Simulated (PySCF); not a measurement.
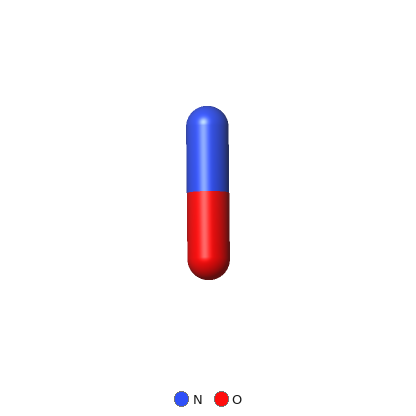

Figure made from data computed with PySCF.

Charge +1, singlet.

What does the picture show?

The species is NO⁺. SMILES: `N#[O+]`. The point group is C∞v.

Cost: the PBE0-D3(BJ)/def2-SVP geometry optimisation behind this (2 atoms in its input) took 1.3 s (wall time) on one thread (processor not recorded).
